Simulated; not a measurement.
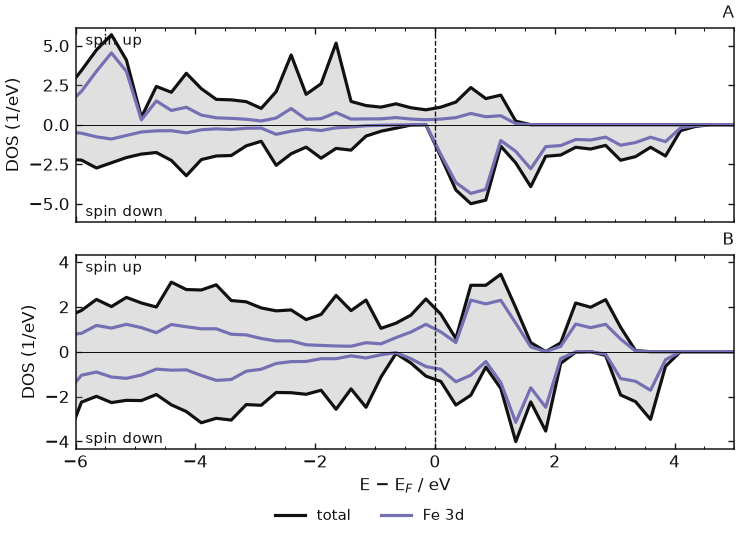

Spin-resolved densities of states of FeO₂, space group P4_2/mnm, 6 atoms in the cell, a structure borrowed from another compound, in two magnetic states on the same cell (spin down negative; each from its own Fermi level). Computed with an electronic-structure code: DFT with r2SCAN, PAW plane waves, spin-polarised, 5×5×8 k mesh.

Which panel is which state: ferromagnetic and ferrimagnetic?

Answer. A is ferromagnetic (net moment 7.9 μB, local moments 7.9 μB in all, metal); B is ferrimagnetic (net moment 1.1 μB, local moments 6.6 μB in all, metal). Unequal spin channels mark a net moment; equal ones mean that moments cancel or are absent.

Which of these states is lowest in energy?

Answer. The two lowest lie within 2 meV an atom, the ferromagnetic one lower, which is too close to call at this level.

The structure was built from a prototype or by substitution, so it need not be a known phase.

Run times: of two timed runs behind this (inputs of 6 atoms), the shorter took 97 s of wall time and the longer 3 min, on one thread (processor not recorded). The program was a development build.
